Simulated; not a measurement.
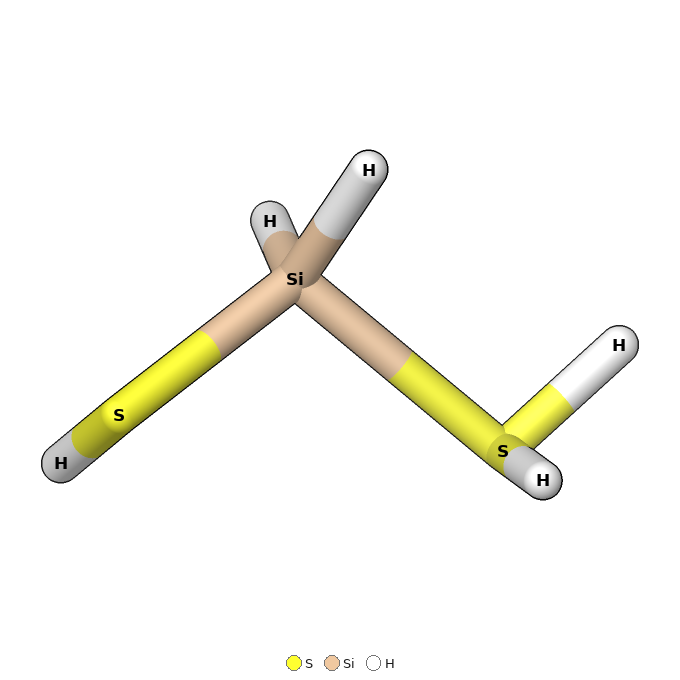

The species has charge +1 and is a spin singlet. Computed geometry: PBE0-D4/def2-TZVP optimisation. No frequency run is at hand to confirm it as a minimum. Properties computed with RKS PBE0-D4/def2-TZVPP.

Give the HOMO energy (Kohn–Sham orbital) at this level.

Answer. −12.79 eV.

Estimate the LUMO energy (Kohn–Sham orbital).

Answer. −5.80 eV.

Give the dispersion correction at this level.

Answer. −13.7 kJ/mol.

Cost: the PBE0-D4/def2-TZVPP run behind this (8 atoms in its input) took 5.5 s on 2 threads of Arm Neoverse V1. The host was shared with other jobs. The program was a development build.
